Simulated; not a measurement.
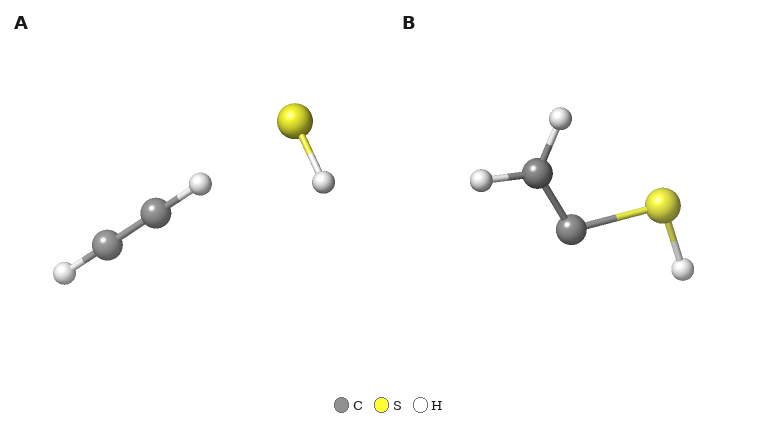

2 stationary structures of one formula. State: charge −1, singlet. Geometries: PBE0-D4/def2-TZVPD. Electronic energies: r2SCAN-D4/def2-TZVPPD, without zero-point energy. No frequency run is at hand to confirm each as a minimum.

### Rank them by energy, lowest first.

A is lowest; B lies 8.5 kcal/mol above it (Cs).

Give E(B) − E(A) in kcal/mol at these levels too: PBE0-D4/def2-TZVPPD; RHF-CCSD(T) (frozen core)/def2-TZVPPD; PBE0-D4/def2-TZVPD; r2SCAN-D4/def2-TZVPPD; B3LYP-D4/def2-TZVPPD; PBE-D4/def2-TZVPPD; ωB97M-V/def2-TZVPPD.

```tsv
level	E(B) − E(A) (kcal/mol)
PBE0-D4/def2-TZVPPD	+7.7
RHF-CCSD(T) (frozen core)/def2-TZVPPD	+13.6
PBE0-D4/def2-TZVPD	+7.6
r2SCAN-D4/def2-TZVPPD	+8.5
B3LYP-D4/def2-TZVPPD	+12.3
PBE-D4/def2-TZVPPD	+7.3
ωB97M-V/def2-TZVPPD	+11.8
```

Run times: 14 timed runs behind this (inputs of 6 atoms) took 1.2 to 24 s of wall time each (median 2.9 s), on 2 threads of Arm Neoverse V2. The hosts were shared with other jobs. The program was a development build.
